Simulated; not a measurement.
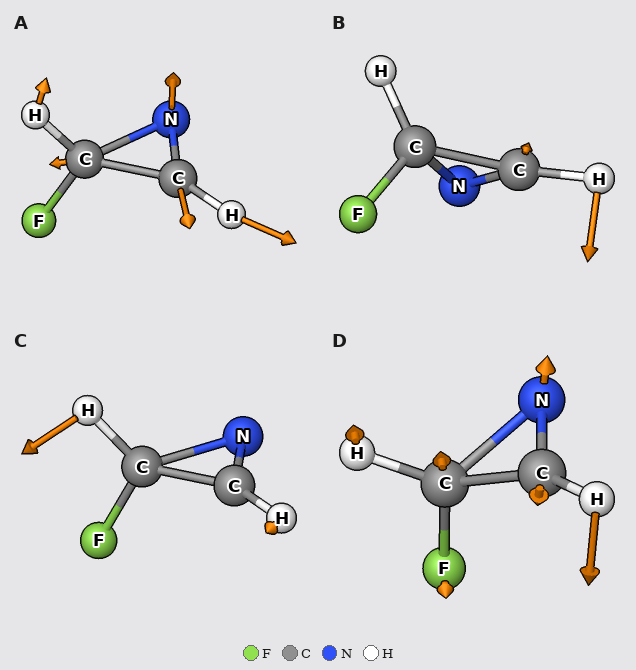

4 normal modes of one molecule or complex, as arrows. Harmonic vibrations computed with RKS PBE0-D4/def2-TZVP at a stationary point of the same level.

Match the panels to the wavenumbers 478 cm⁻¹, 839 cm⁻¹, 1334 cm⁻¹, 1734 cm⁻¹.

Answer. A: 1734 cm⁻¹
B: 839 cm⁻¹, a torsion or out-of-plane motion in which bond lengths and bond angles hardly change
C: 1334 cm⁻¹
D: 478 cm⁻¹

The PBE0-D4/def2-TZVP vibrational analysis behind this (6 atoms in its input) took 44 s of wall time on 2 threads of Arm Neoverse V1. The host was shared, so the time is rough. The program was a development build.
